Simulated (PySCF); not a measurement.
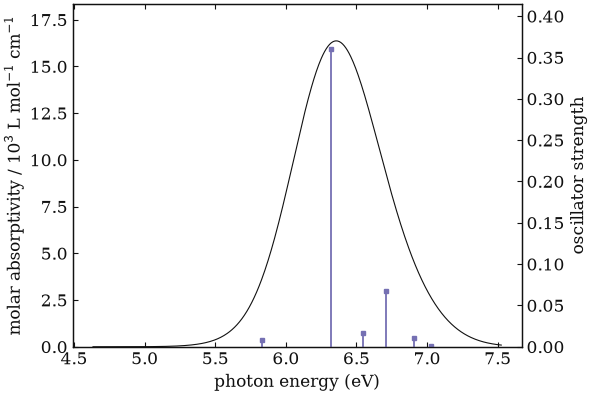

Vertical TDDFT excitations, PBE0/def2-SVPD in PySCF, at a GFN2-xTB geometry (no frequency check), gas phase. The lowest 6 singlet states are shown; each is broadened by a Gaussian of 1/e half-width 0.40 eV. Sticks give oscillator strengths (right axis).

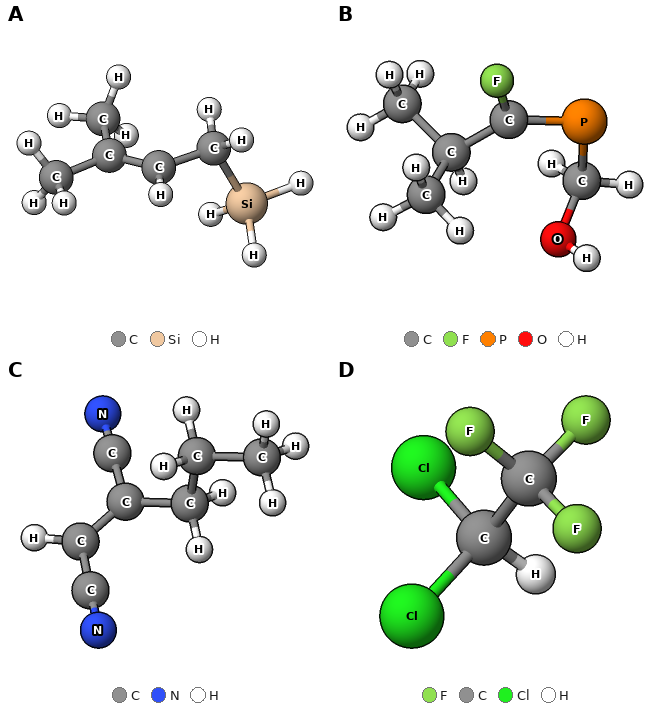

Which molecule gives this spectrum? Choose among the lettered structures.

Structure A, C₅H₁₂Si, SMILES CC(C)=CC[SiH3]. Its lowest singlet lies at 5.83 eV (f = 0.008) and the brightest of those computed is S2 at 6.32 eV (196 nm), f = 0.361, mixed, the largest part being HOMO → LUMO (46 %).

Caveats: states above the negative HOMO energy depend on the basis; the tight-binding geometry is rougher than a DFT one and adds to the error; one conformer of a flexible molecule; core orbitals are frozen in the response.

Time and hardware: 4 timed runs behind this (TDDFT PBE0/def2-SVPD; inputs of 8 to 18 atoms) needed 17 to 51 s of wall time each, on one thread of Arm Neoverse V1 or Arm Neoverse V2. The hosts were shared, so the times are rough.
